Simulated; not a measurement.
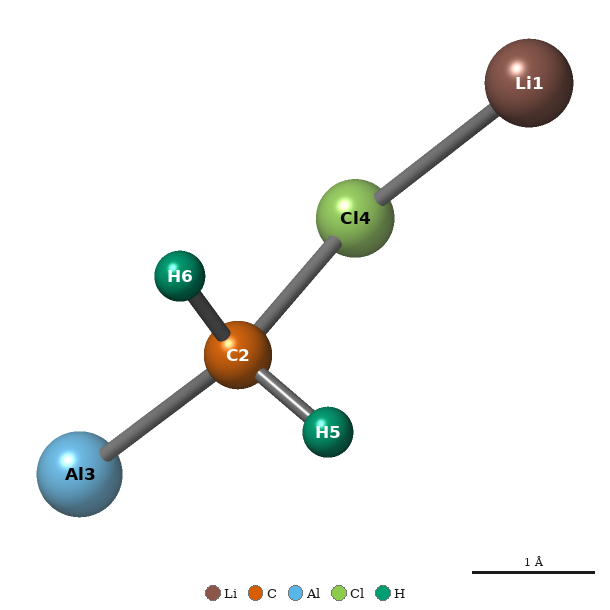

Charge +1, singlet. The computed structure is the end point of a PBE0-D4/def2-TZVP optimisation. No frequency run is at hand to confirm it as a minimum.

Q: What is the geometry at Cl4?

A: Cl4 has 2 neighbours (Li1 at 2.22, C2 at 1.84 Å); the arrangement is bent.

Q: How are the neighbours of atom 2 arranged?

A: C2 has 4 neighbours (Al3 at 2.11, Cl4 at 1.84, H5 at 1.09, H6 at 1.09 Å); the arrangement is tetrahedral.

Q: What is the dihedral angle Al3–C2–Cl4–Li1?

A: 180° in size, that is anti.

Time and hardware: the PBE0-D4/def2-TZVP run behind this (6 atoms in its input) took 14 s (wall time) on 2 threads of Intel Xeon 6975P-C. The host was shared with other jobs. The program was a development build.
